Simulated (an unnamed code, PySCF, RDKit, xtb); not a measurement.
# Solving MgB2NH2Cl, step by step, part 2 of 2

Given the formula MgB2NH2Cl and nothing else, which arrangement of the atoms is the most stable in the gas at 1000 K, and what are its properties?

xtb, the unnamed code and PySCF; isolated molecules.

## Step 10: c687a at MP2/def2-TZVPP

File input.yaml:

```yaml
crystal:
  periodic: [false, false, false]
  atoms:
    - {symbol: B, position_ang: [0.381970, -0.251686, 2.787139]}
    - {symbol: B, position_ang: [-0.569024, 1.349136, 0.872776]}
    - {symbol: Cl, position_ang: [1.950237, -2.891229, 5.949172]}
    - {symbol: Mg, position_ang: [1.165930, -1.570896, 4.367357]}
    - {symbol: "N", position_ang: [-0.071347, 0.510508, 1.874432]}
    - {symbol: H, position_ang: [0.129097, 2.227623, 0.412959]}
    - {symbol: H, position_ang: [-1.700121, 1.200249, 0.461659]}
basis:
  gaussian:
    orbitals: def2-TZVPP
correlation:
  method: mp2
  frozen_orbitals: {H: 0, "N": 1, Cl: 5, B: 1, Mg: 1}
```

Launch:

```console
dft run input.yaml --threads 1 --pin off --max-ram 2610MiB --events-out events.jsonl --progress --plain --runs-dir runs
```

Standard output, cut to the lines that bear on the results:

```text
Warning: RAYON_NUM_THREADS=1 ignored (pool sized by the plan → 1); use --threads N
Functional definition: HF
  name "HF"
[...]
1265 factors; integrals over basis functions are off by at most 8.6e-4 eV
[...]
mean field -20796.59108190 eV, -764.2606258239 hartree, gradient 8.6e-6 eV, S^2 0.000000; 0 other end points of the search recorded, 0 dependent functions left out
9 core orbitals not correlated: weight in the atoms' cores, before any rotation towards them, 1.000 or more for the frozen orbitals, at most 0.000 for the correlated occupied ones
reference -20796.59108190 eV, -764.2606258239 hartree; 15, 15 occupied and 171, 171 virtual orbitals, 1265 factors
second order -20.74857076 eV of doubles, -0.00000000 eV of singles
Total energy: -20817.33965266 eV, -765.0231217355 hartree
```

Run time: 12 s. Hardware: 1 thread of AMD EPYC (Zen 3), shared host.

## Step 11: c727a at CCSD(T)/def2-SVP

File input.yaml:

```yaml
crystal:
  periodic: [false, false, false]
  atoms:
    - {symbol: B, position_ang: [0.427295, -0.222896, 0.899384]}
    - {symbol: B, position_ang: [0.851708, -1.250374, 2.031279]}
    - {symbol: Cl, position_ang: [-1.248381, 2.579069, 5.182803]}
    - {symbol: Mg, position_ang: [-0.468467, 1.209974, 3.647746]}
    - {symbol: N, position_ang: [0.218314, 0.003542, 2.295143]}
    - {symbol: H, position_ang: [0.180045, 0.422940, -0.082898]}
    - {symbol: H, position_ang: [1.237894, -2.140000, 2.740152]}
basis:
  gaussian: {orbitals: def2-SVP}
correlation: {method: ccsd_t, frozen_orbitals: {H: 0, "N": 1, Cl: 5, B: 1, Mg: 1}}
```

Launch:

```console
dft run input.yaml --threads 1 --pin off --max-ram 2610MiB --events-out events.jsonl --progress --plain --runs-dir runs
```

Standard output, cut to the lines that bear on the results:

```text
Warning: RAYON_NUM_THREADS=1 ignored (pool sized by the plan → 1); use --threads N
[... 2 set-up lines as earlier in the session ...]
[...]
837 factors; integrals over basis functions are off by at most 9.9e-4 eV
[...]
mean field -20786.96409604 eV, -763.9068406192 hartree, gradient 1.5e-6 eV, S^2 0.000000; 0 other end points of the search recorded, 0 dependent functions left out
9 core orbitals not correlated: weight in the atoms' cores, before any rotation towards them, 1.000 or more for the frozen orbitals, at most 0.000 for the correlated occupied ones
reference -20786.96409604 eV, -763.9068406192 hartree; 15, 15 occupied and 64, 64 virtual orbitals, 837 factors
second order -13.15343232 eV of doubles, -0.00000000 eV of singles
cycle   1  -13.65472095 eV  change   -5.0e-1 eV  update   9.0e-2
[...]
cycle   9  -14.09113112 eV  change   -1.1e-5 eV  update   3.1e-5
perturbative correction -0.45569047 eV, -0.0167463160 hartree
Total energy: -20801.51091764 eV, -764.4414264526 hartree
```

Run time: 19 s. Hardware: 1 thread of AMD EPYC (Zen 3), shared host.

## Step 12: Free energies and the winner

Energies in kcal/mol from c687a; G adds the thermal terms to the CCSD(T)/def2-SVP + MP2/def2-TZVPP - MP2/def2-SVP energy. The columns left of the relaxed level are at the tight-binding geometries.

| label | SMILES | spin | GFN2-xTB | HF/STO-3G | r2SCAN-D4/def2-SVP | r2SCAN-D4/def2-SVP, relaxed | HF/def2-SVP | MP2/def2-SVP | CCSD(T)/def2-SVP + MP2/def2-TZVPP - MP2/def2-SVP | G | share at equilibrium | T1 |
| --- | --- | --- | --- | --- | --- | --- | --- | --- | --- | --- | --- | --- |
| c687a | [BH2][N][B][Mg][Cl] ‡ | singlet | 0.0 | 0.0 | 0.0 | 0.0 | 0.0 | 0.0 | 0.0 | 0.0 | 89.7 % | 0.013 |
| c704a | [BH2][B][N][Mg][Cl] ‡ | singlet | 28.8 | 15.4 | 13.6 | 10.4 | 8.9 | 9.1 | 7.1 | 5.5 | 5.7 % | 0.015 |
| c727a | [Cl][Mg][N]1BB1 | singlet | 19.4 | 8.2 | 10.3 | 3.1 | 6.9 | 4.2 | 4.2 | 5.9 | 4.6 % | 0.012 |

‡ marks the bonded skeleton alone, with all bonds drawn single: no Lewis structure was assigned that passes a check against the bond lengths.

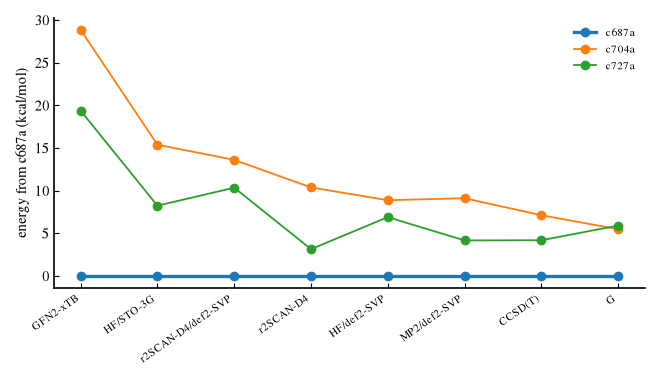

The finalists at each level, measured from c687a.

Lowest found: c687a, `[BH2][N][B][Mg][Cl]` ‡, a singlet of point group C2v. Bond lengths: B1–Mg4 2.203 Å, Cl3–Mg4 2.205 Å, B1–N5 1.273 Å, B2–N5 1.398 Å, B2–H6 1.213 Å, B2–H7 1.213 Å. Angles: B1–Mg4–Cl3 180.0°, Mg4–B1–N5 180.0°, B1–N5–B2 179.9°, N5–B2–H6 120.1°, N5–B2–H7 120.1°, H6–B2–H7 119.8°.

```xyz
7

B     0.3820   -0.2517    2.7871
B    -0.5690    1.3491    0.8728
Cl    1.9502   -2.8912    5.9492
Mg    1.1659   -1.5709    4.3674
N    -0.0713    0.5105    1.8744
H     0.1291    2.2276    0.4130
H    -1.7001    1.2002    0.4617
```

‡ marks the bonded skeleton alone, with all bonds drawn single: no Lewis structure was assigned that passes a check against the bond lengths.

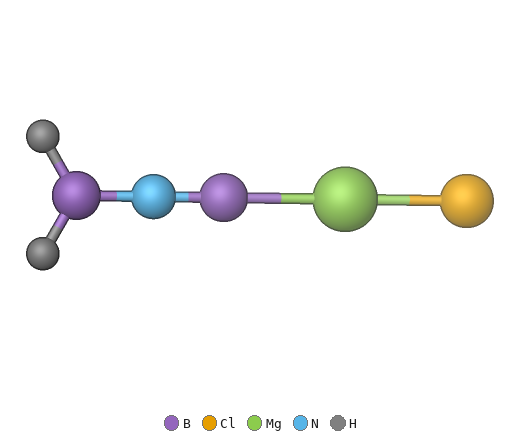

The lowest structure found, seen from a chosen angle (boron purple, chlorine amber, magnesium green, nitrogen blue, hydrogen grey).

## Step 13: Density, orbitals and dipole (PBE0/def2-TZVPD)

File input.yaml:

```yaml
basis:
  gaussian: {orbitals: def2-TZVPD}
crystal:
  periodic: [false, false, false]
  atoms:
    - {symbol: B, position_ang: [0.381970, -0.251686, 2.787139]}
    - {symbol: B, position_ang: [-0.569024, 1.349136, 0.872776]}
    - {symbol: Cl, position_ang: [1.950237, -2.891229, 5.949172]}
    - {symbol: Mg, position_ang: [1.165930, -1.570896, 4.367357]}
    - {symbol: N, position_ang: [-0.071347, 0.510508, 1.874432]}
    - {symbol: H, position_ang: [0.129097, 2.227623, 0.412959]}
    - {symbol: H, position_ang: [-1.700121, 1.200249, 0.461659]}
total_charge: 0
hamiltonian: {xc: pbe0}
output: {forces: true, orbitals: {seedname: orbitals}}
```

Launch:

```console
dft run input.yaml --threads 1 --pin off --max-ram 2610MiB --events-out events.jsonl --progress --plain --runs-dir runs
```

Standard output, cut to the lines that bear on the results:

```text
Warning: RAYON_NUM_THREADS=1 ignored (pool sized by the plan → 1); use --threads N
Functional definition: PBE0
  name "PBE0"
[...]
1227 factors; their error is unknown
[...]
mean field -20835.48337670 eV, -765.6898912959 hartree, gradient 2.2e-5 eV, S^2 0.000000; 0 other end points of the search recorded, 0 dependent functions left out
[...]
reference -20835.48342748 eV, -765.6898931620 hartree; 24, 24 occupied and 186, 186 virtual orbitals, 1227 factors
[...]
Atom 2 at     1.950237    -2.891229     5.949172 Å, force    -0.112577     0.189620    -0.227187 eV/Å
Atom 3 at     1.165930    -1.570896     4.367357 Å, force     0.083142    -0.140104     0.167698 eV/Å
Atom 4 at    -0.071347     0.510508     1.874432 Å, force     0.233935    -0.390274     0.469263 eV/Å
Atom 5 at     0.129097     2.227623     0.412959 Å, force    -0.151982    -0.207116     0.113805 eV/Å
Atom 6 at    -1.700121     1.200249     0.461659 Å, force     0.260507     0.024592     0.102793 eV/Å
Dipole moment:     0.024832    -0.041326     0.049265 e Å
```

It took 28 s on 1 thread of AMD EPYC (Zen 3), shared host; peak memory 0.49 GiB.

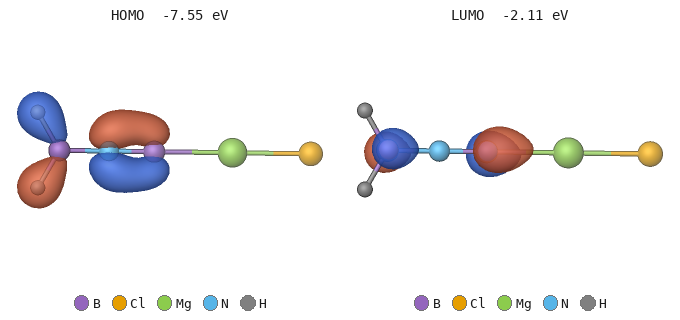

Frontier orbitals of this run, surfaces at ±0.2 Å^-3/2.

## Step 14: Frequencies after a tight-binding relaxation (GFN2-xTB)

File start.xyz:

```xyz
7
c687a
B      0.381970    -0.251686     2.787139
B     -0.569024     1.349136     0.872776
Cl     1.950237    -2.891229     5.949172
Mg     1.165930    -1.570896     4.367357
N     -0.071347     0.510508     1.874432
H      0.129097     2.227623     0.412959
H     -1.700121     1.200249     0.461659
```

Launch:

```console
xtb start.xyz --gfn 2 --ohess tight
```

Standard output, cut to the lines that bear on the results:

```text
[...]
         ::                     SUMMARY                     ::
         :::::::::::::::::::::::::::::::::::::::::::::::::::::
         :: total energy             -11.581565432189 Eh    ::
         :: gradient norm              0.000050235703 Eh/a0 ::
         :: HOMO-LUMO gap              3.153196341446 eV    ::
         ::.................................................::
         :: SCC energy               -11.699163012829 Eh    ::
         :: -> isotropic ES            0.082305842044 Eh    ::
         :: -> anisotropic ES          0.008224703190 Eh    ::
         :: -> anisotropic XC          0.003990435480 Eh    ::
         :: -> dispersion             -0.003461799114 Eh    ::
         :: repulsion energy           0.117597580640 Eh    ::
         :: add. restraining           0.000000000000 Eh    ::
         :: total charge              -0.000000000000 e     ::
         :::::::::::::::::::::::::::::::::::::::::::::::::::::
[...]
          | TOTAL ENERGY              -11.581565432181 Eh   |
          | TOTAL ENTHALPY            -11.543357340140 Eh   |
          | TOTAL FREE ENERGY         -11.583028083464 Eh   |
          | GRADIENT NORM               0.000050181530 Eh/α |
[...]
```

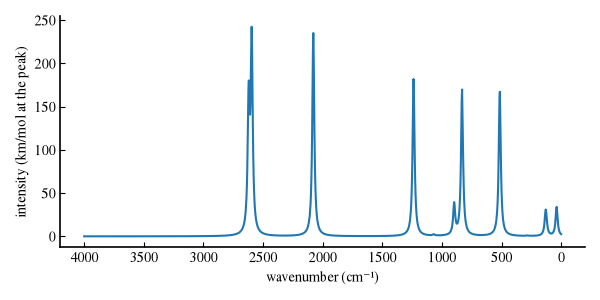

Harmonic infrared spectrum, unscaled, lines broadened by 10 cm⁻¹.

## Step 15: Electronic excitations (TD-CAM-B3LYP/def2-SVPD)

An in-house driver calls PySCF's response routines at TD-CAM-B3LYP/def2-SVPD; it has no typed input.

Standard output:

```text
coarse grid: 7728 points
cycle   1  E = -765.5275101935  dE =  2.697e-01  |g| = 5.763e-01  |ddm| = 1.378e+01
cycle   2  E = -765.4322727621  dE =  9.524e-02  |g| = 9.020e-01  |ddm| = 4.501e+00
cycle   3  E = -765.6267512021  dE = -1.945e-01  |g| = 8.762e-02  |ddm| = 1.675e+00
cycle   4  E = -765.6287180761  dE = -1.967e-03  |g| = 3.509e-02  |ddm| = 5.482e-01
cycle   5  E = -765.6290651176  dE = -3.470e-04  |g| = 2.778e-03  |ddm| = 2.203e-01
cycle   6  E = -765.6290701975  dE = -5.080e-06  |g| = 1.190e-03  |ddm| = 3.697e-02
final grid: 67432 points
cycle   7  E = -765.7117636036  dE = -1.419e-05  |g| = 1.996e-03  |ddm| = 2.229e-01
cycle   8  E = -765.7117634988  dE =  1.048e-07  |g| = 2.141e-03  |ddm| = 2.877e-02
cycle   9  E = -765.7117645652  dE = -1.066e-06  |g| = 5.644e-04  |ddm| = 3.393e-03
cycle  10  E = -765.7117646345  dE = -6.931e-08  |g| = 1.212e-04  |ddm| = 1.499e-03
cycle  11  E = -765.7117646422  dE = -7.727e-09  |g| = 2.834e-05  |ddm| = 9.517e-04
cycle  12  E = -765.7117646429  dE = -7.130e-10  |g| = 9.171e-06  |ddm| = 1.726e-04
converged SCF energy = -765.7117646429

Static polarisability (au): isotropic 76.993, principal 55.840 59.725 115.414

Singlet excitations
state   eV       nm        f      main configurations
  1   3.9777    311.7   0.00000   H->L 0.85, H->L+3 0.12
  2   5.4337    228.2   0.03434   H->L+1 0.65, H-4->L 0.25
  3   5.9639    207.9   0.00298   H->L+2 0.91
  4   6.0584    204.6   0.00000   H->L+3 0.67, H->L+7 0.09
  5   6.2896    197.1   0.02719   H-3->L 0.73, H-1->L+2 0.21
  6   6.4518    192.2   0.03233   H-2->L+2 0.92
  7   6.5085    190.5   0.12319   H-1->L+2 0.75, H-3->L 0.21
  8   6.5265    190.0   0.00000   H-4->L+1 0.81

Triplet excitations (Tamm-Dancoff, eV): 3.7308 4.4342 4.9797
```

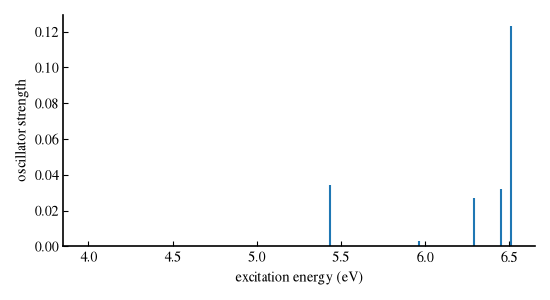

Vertical excitations as sticks.

The roots found:

| excited state | energy (eV) | strength |
| --- | --- | --- |
| 1 | 3.978 | 0.0000 |
| 2 | 5.434 | 0.0343 |
| 3 | 5.964 | 0.0030 |
| 4 | 6.058 | 0.0000 |
| 5 | 6.290 | 0.0272 |
| 6 | 6.452 | 0.0323 |
| 7 | 6.508 | 0.1232 |
| 8 | 6.527 | 0.0000 |

## Step 16: NMR shieldings (GIAO PBE0/pcSseg-1)

An in-house driver calls PySCF's response routines at GIAO PBE0/pcSseg-1; it has no typed input.

Standard output:

```text
coarse grid: 7728 points
cycle   1  E = -765.4719044111  dE =  2.620e-01  |g| = 5.601e-01  |ddm| = 2.420e+00
cycle   2  E = -765.2388664650  dE =  2.330e-01  |g| = 1.118e+00  |ddm| = 1.294e+00
cycle   3  E = -765.5574269656  dE = -3.186e-01  |g| = 1.588e-01  |ddm| = 7.799e-01
cycle   4  E = -765.5639253261  dE = -6.498e-03  |g| = 3.749e-02  |ddm| = 1.712e-01
cycle   5  E = -765.5642494437  dE = -3.241e-04  |g| = 3.815e-03  |ddm| = 2.975e-02
cycle   6  E = -765.5642525421  dE = -3.098e-06  |g| = 1.739e-03  |ddm| = 4.569e-03
final grid: 67432 points
cycle   7  E = -765.5919239501  dE = -2.227e-05  |g| = 4.493e-03  |ddm| = 1.383e-02
cycle   8  E = -765.5919226872  dE =  1.263e-06  |g| = 4.719e-03  |ddm| = 8.090e-03
cycle   9  E = -765.5919282789  dE = -5.592e-06  |g| = 1.017e-03  |ddm| = 4.194e-03
cycle  10  E = -765.5919284457  dE = -1.668e-07  |g| = 4.112e-04  |ddm| = 7.108e-04
cycle  11  E = -765.5919284904  dE = -4.478e-08  |g| = 7.738e-05  |ddm| = 3.141e-04
cycle  12  E = -765.5919284921  dE = -1.640e-09  |g| = 1.276e-05  |ddm| = 6.645e-05
cycle  13  E = -765.5919284921  dE = -3.956e-11  |g| = 4.706e-06  |ddm| = 1.961e-05
converged SCF energy = -765.5919284921

GIAO shielding tensors (ppm)
atom      isotropic    diamagn.    paramagn.     s11        s22        s33       span
  0 B       62.854     207.960    -145.106     21.503     29.939    137.121    115.618
  1 B       48.994     195.758    -146.763    -11.726     39.562    119.147    130.873
  2 Cl    1035.772    1148.648    -112.876    976.337    981.493   1149.487    173.150
  3 Mg     485.655     709.779    -224.124    374.251    376.963    705.752    331.502
  4 N       28.309     318.407    -290.098   -127.008    -70.774    282.708    409.716
  5 H       25.413      28.659      -3.246     24.455     25.577     26.207      1.752
  6 H       25.414      28.944      -3.530     24.458     25.578     26.206      1.749
```

Isotropic shieldings (absolute, not shifts):

| atoms | shielding (ppm) |
| --- | --- |
| B1 | 62.9 |
| B2 | 49.0 |
| Cl3 | 1035.8 |
| Mg4 | 485.7 |
| N5 | 28.3 |
| H6 | 25.41 |
| H7 | 25.41 |

## Step 17: The cation at the same geometry (PBE0/def2-TZVPD)

input.yaml: that of step 13 with these lines changed.

```diff
@@ -1,3 +1 @@
-basis:
-  gaussian: {orbitals: def2-TZVPD}
 crystal:
@@ -12,4 +10,6 @@
     - {symbol: H, position_ang: [-1.700121, 1.200249, 0.461659]}
-total_charge: 0
-hamiltonian: {xc: pbe0}
-output: {forces: true, orbitals: {seedname: orbitals}}
+basis:
+  gaussian: {orbitals: def2-TZVPD}
+total_charge: 1
+hamiltonian: {xc: {name: PBE0}}
+magnetization: {spin_polarized: true, initial_magnetization: 1}
```

Launch:

```console
dft run input.yaml --threads 1 --pin off --max-ram 2610MiB --events-out events.jsonl --progress --plain --runs-dir runs
```

Standard output:

```text
Warning: RAYON_NUM_THREADS=1 ignored (pool sized by the plan → 1); use --threads N
[... 2 set-up lines as earlier in the session ...]
  parameter a = 0.25
  parameter kappa = 0.804
  parameter beta = 0.06672455060314922
  exchange = (1 - a)*pbe_x(kappa = kappa, mu = beta*pi^2/3) + a*exact_x
  correlation = pbe_c(beta = beta)
1227 factors; their error is unknown
mean field evaluation 1: about -20806.3910 eV, gradient 6.3e1 eV
mean field evaluation 2: about -20584.6220 eV, gradient 1.3e2 eV
mean field evaluation 4: about -20822.6382 eV, gradient 2.3e1 eV
mean field evaluation 8: about -20825.7453 eV, gradient 3.0e0 eV
mean field evaluation 16: about -20825.8913 eV, gradient 3.8e-2 eV
mean field evaluation 32: about -20825.8925 eV, gradient 1.8e-5 eV
mean field evaluation 64: about -20823.6423 eV, gradient 1.2e1 eV
```

It took 5 min on 1 thread of AMD EPYC (Zen 3), shared host.

The run was cut off at its time limit.

## Step 18: The anion at the same geometry (PBE0/def2-TZVPD)

File input.yaml:

```yaml
basis:
  gaussian:
    orbitals: def2-TZVPD
crystal:
  periodic: [false, false, false]
  atoms:
    - {symbol: B, position_ang: [0.381970, -0.251686, 2.787139]}
    - {symbol: B, position_ang: [-0.569024, 1.349136, 0.872776]}
    - {symbol: Cl, position_ang: [1.950237, -2.891229, 5.949172]}
    - {symbol: Mg, position_ang: [1.165930, -1.570896, 4.367357]}
    - {symbol: "N", position_ang: [-0.071347, 0.510508, 1.874432]}
    - {symbol: H, position_ang: [0.129097, 2.227623, 0.412959]}
    - {symbol: H, position_ang: [-1.700121, 1.200249, 0.461659]}
total_charge: -1
magnetization:
  spin_polarized: true
  initial_magnetization: 1
hamiltonian:
  xc: {name: PBE0}
scf:
  lower_state_search: off
```

Launch:

```console
dft run input.yaml --threads 1 --pin off --max-ram 2610MiB --events-out events.jsonl --progress --plain --runs-dir runs
```

Standard output, cut to the lines that bear on the results:

```text
Warning: RAYON_NUM_THREADS=1 ignored (pool sized by the plan → 1); use --threads N
[... 2 set-up lines as earlier in the session ...]
[...]
1227 factors; their error is unknown
[...]
mean field -20836.16982633 eV, -765.7151178543 hartree, gradient 7.4e-6 eV, S^2 0.757358; 0 other end points of the search recorded, 0 dependent functions left out
reference -20836.16987686 eV, -765.7151197113 hartree; 25, 24 occupied and 185, 186 virtual orbitals, 1227 factors
Total energy: -20836.16987686 eV, -765.7151197113 hartree
Checks for a lower state left out: stability, starts, cluster_reference, orbital_swaps, neighbouring_geometries, increment
```

It took 25 s on 1 thread of AMD EPYC (Zen 3), shared host; peak memory 0.53 GiB.

Parent less the species with the added electron: 0.69 eV.

## Step 19: The triplet at the same geometry (PBE0/def2-TZVPD)

input.yaml: that of step 18 with these lines changed.

```diff
@@ -1,4 +1 @@
-basis:
-  gaussian:
-    orbitals: def2-TZVPD
 crystal:
@@ -13,9 +10,5 @@
     - {symbol: H, position_ang: [-1.700121, 1.200249, 0.461659]}
-total_charge: -1
-magnetization:
-  spin_polarized: true
-  initial_magnetization: 1
-hamiltonian:
-  xc: {name: PBE0}
-scf:
-  lower_state_search: off
+basis:
+  gaussian: {orbitals: def2-TZVPD}
+magnetization: {spin_polarized: true, initial_magnetization: 2}
+hamiltonian: {xc: {name: PBE0}}
```

Launch:

```console
dft run input.yaml --threads 1 --pin off --max-ram 2610MiB --events-out events.jsonl --progress --plain --runs-dir runs
```

Standard output, cut to the lines that bear on the results:

```text
Warning: RAYON_NUM_THREADS=1 ignored (pool sized by the plan → 1); use --threads N
[... 2 set-up lines as earlier in the session ...]
[...]
1227 factors; their error is unknown
[...]
mean field -20831.91634232 eV, -765.5588052003 hartree, gradient 4.7e-5 eV, S^2 2.012528; 6 other end points of the search recorded, 0 dependent functions left out
reference -20831.91639375 eV, -765.5588070904 hartree; 25, 23 occupied and 185, 187 virtual orbitals, 1227 factors
Total energy: -20831.91639375 eV, -765.5588070904 hartree
```

It took 2 min on 1 thread of AMD EPYC (Zen 3), shared host; peak memory 0.84 GiB.

It lies 3.57 eV above the singlet.

## Step 20: Stability of the closed-shell solution (PBE0/def2-SVP)

File input.py:

```python
from pyscf import gto, dft

mol = gto.M(
    atom=[
    ('B', (0.381970, -0.251686, 2.787139)),
    ('B', (-0.569024, 1.349136, 0.872776)),
    ('Cl', (1.950237, -2.891229, 5.949172)),
    ('Mg', (1.165930, -1.570896, 4.367357)),
    ('N', (-0.071347, 0.510508, 1.874432)),
    ('H', (0.129097, 2.227623, 0.412959)),
    ('H', (-1.700121, 1.200249, 0.461659)),
],
    max_memory=1860,
    verbose=3,
    basis='def2-svp',
    spin=0,
)

calc0 = dft.RKS(mol, xc='pbe0')
calc0 = calc0.density_fit(auxbasis='def2-universal-jkfit')
calc0.max_cycle = 100
calc0.grids.level = 3
calc0.kernel()
if not calc0.converged:
    calc0 = calc0.newton().run(calc0.mo_coeff, calc0.mo_occ)

e_tot = calc0.e_tot
print(f'total energy: {e_tot:.8f} hartree')
mo_i, mo_e, stable_i, stable_e = calc0.stability(internal=True, external=True, return_status=True)
print('stable: internal', stable_i, 'external', stable_e)
```

Launch:

```console
OMP_NUM_THREADS=1 python input.py
```

Standard output:

```text
converged SCF energy = -765.349586288866
total energy: -765.34958629 hartree
<class 'pyscf.df.df_jk.DFRKS'> wavefunction is stable in the internal stability analysis
<class 'pyscf.df.df_jk.DFRKS'> wavefunction is stable in the real -> complex stability analysis
<class 'pyscf.df.df_jk.DFRKS'> wavefunction is stable in the RHF/RKS -> UHF/UKS stability analysis
stable: internal True external True
```

## Step 21: Results

This closing draws on all 2 parts.

| quantity | value |
| --- | --- |
| lowest structure found | [BH2][N][B][Mg][Cl] ‡, singlet, C2v |
| next finalist | [BH2][B][N][Mg][Cl] ‡, singlet, 5.5 kcal/mol higher in G |
| share at equilibrium, among the finalists | 89.7 % |
| funnel | 95 starts, 56 minima at GFN2-xTB, 17 screening runs, 6 relaxed, 3 ranked |
| harmonic wavenumbers, lowest and highest (r2SCAN-D4/def2-SVP) | 62 and 2611 cm⁻¹ |
| rotational constants, same geometry | 7.595, 0.02491, 0.02483 cm⁻¹ |
| dipole moment (PBE0/def2-TZVPD) | 0.33 D |
| HOMO energy (PBE0/def2-TZVPD) | -7.55 eV |
| LUMO energy (PBE0/def2-TZVPD) | -2.11 eV |
| HOMO–LUMO gap (PBE0/def2-TZVPD) | 5.44 eV |
| lowest excitation (TD-CAM-B3LYP/def2-SVPD) | 3.98 eV (f = 0.000) |
| strongest of the states computed, same level | 6.51 eV (f = 0.123) |
| lowest triplet excitation, same level, Tamm-Dancoff | 3.73 eV |
| vertical electron affinity | 0.69 eV |
| vertical triplet less singlet | +3.57 eV |

What this shows: The search ends on `[BH2][N][B][Mg][Cl]` ‡. Among the finalists first place is clear (5.5 kcal/mol); structures outside the list aren't covered. GFN2-xTB, HF/STO-3G, r2SCAN-D4/def2-SVP, r2SCAN-D4/def2-SVP, relaxed, HF/def2-SVP and MP2/def2-SVP already put its bonding pattern lowest among the structures in one piece. One minimum inside the window was never screened. The search is not exhaustive (a finite list of starts, one conformer a finalist), so a lower isomer can't be ruled out. Patterns outside the rules of the enumeration were met only by chance. Bonds to the alkali or alkaline-earth atom are largely ionic, and its place along soft bends is ill-defined.

‡ marks the bonded skeleton alone, with all bonds drawn single: no Lewis structure was assigned that passes a check against the bond lengths.
